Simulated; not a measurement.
# C on the Si site in Si: how the atoms around it move

C on the Si site in Si, a crystal with space group Fd3̄m: neutral, in a supercell of 54 atoms. The atoms were relaxed with LDA.

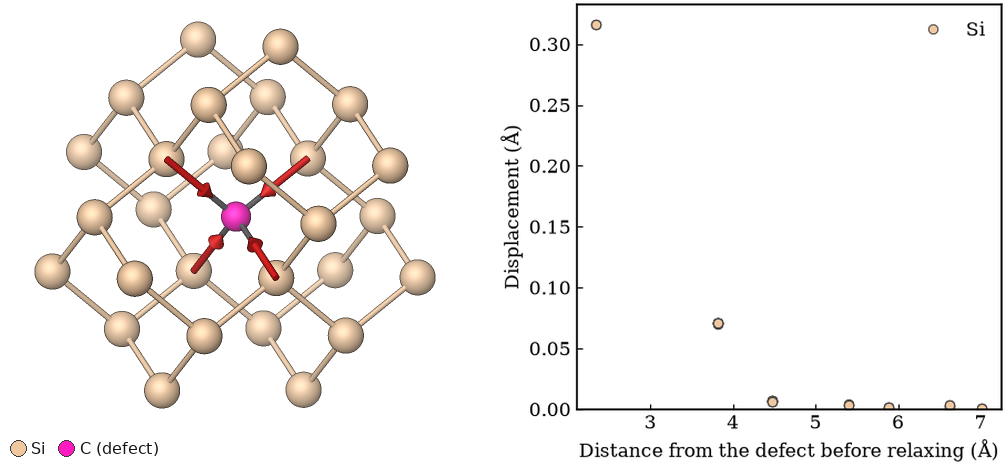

Left: the surroundings of the defect before relaxing, with arrows 5 times as long as the displacements. Right: how far each other atom moves.

The nearest neighbours of the C atom are four Si. Their distance from it shrinks from 2.34 to 2.02 Å on average. The largest displacement of another atom is 0.32 Å; beyond 5.7 Å, half the shortest distance between a defect and its periodic image, no atom moves by more than 0.01 Å.

Measured cost: 11 s on 4 threads of Intel Xeon 6975P-C (Granite Rapids), shared host (relaxation of atoms, LDA, Si53C, 54 atoms, k-mesh 1×1×1, cutoff 420 eV).
